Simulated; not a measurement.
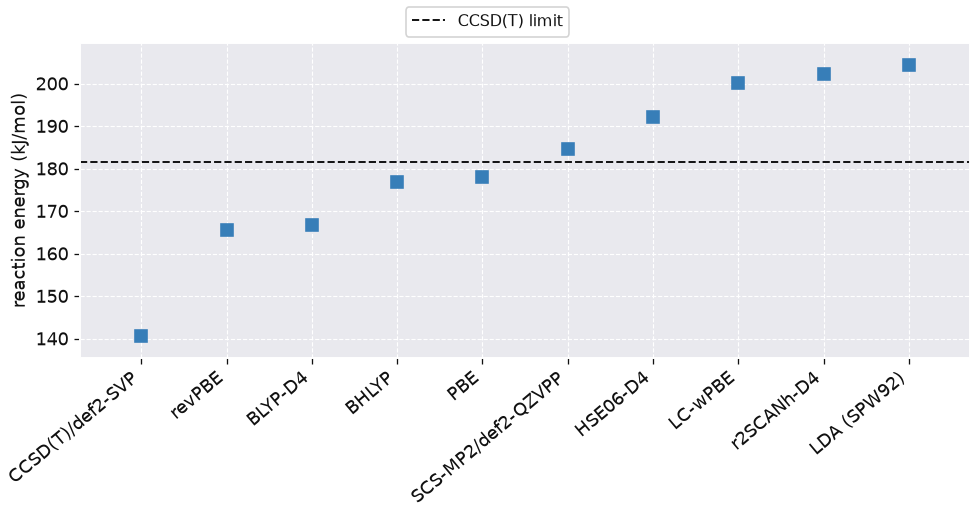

Electronic reaction energy of B₂SiH₅OF (B[SiH2]OBF) → B₂H₃OF (BOBF) + SiH₂ ([SiH2]) [singlet] (SMILES in brackets) at several levels (functionals in def2-TZVPP unless a basis is named), isolated molecules at PBE0-D4 triple-zeta geometries, minima by their frequencies, no zero-point or thermal terms. The line is frozen-core CCSD(T) at the basis limit (MP2 extrapolated from triple and quadruple zeta, plus CCSD(T) less MP2 in a smaller set). No dispersion term is added to revPBE, BHLYP, PBE and LC-wPBE. The distance of CCSD(T)/def2-SVP and SCS-MP2/def2-QZVPP to the limit includes basis error. The limit lies 7.7 kJ/mol from CCSD(T)/def2-TZVPP, so the line itself is uncertain by a part of that.

**What do zero-point energy and temperature add?**

Zero-point change −11.0 kJ/mol; at 298.15 K and 1 bar the CCSD(T) limit plus thermal terms gives an enthalpy of reaction of 173.5 and a free energy of 132.1 kJ/mol (harmonic PBE0-D4 modes, ideal gas).

**Give the values.**

```tsv
level	kJ/mol	less CCSD(T) limit
CCSD(T)/def2-SVP	140.5	−40.9
revPBE	165.5	−16.0
BLYP-D4	166.6	−14.8
BHLYP	176.9	−4.5
PBE	178.1	−3.4
SCS-MP2/def2-QZVPP	184.5	3.0
HSE06-D4	192.1	10.7
LC-wPBE	200.1	18.7
r2SCANh-D4	202.2	20.8
LDA (SPW92)	204.4	23.0
CCSD(T) limit	181.4	0.0
```

Known limits of this run: one conformer of each flexible molecule.
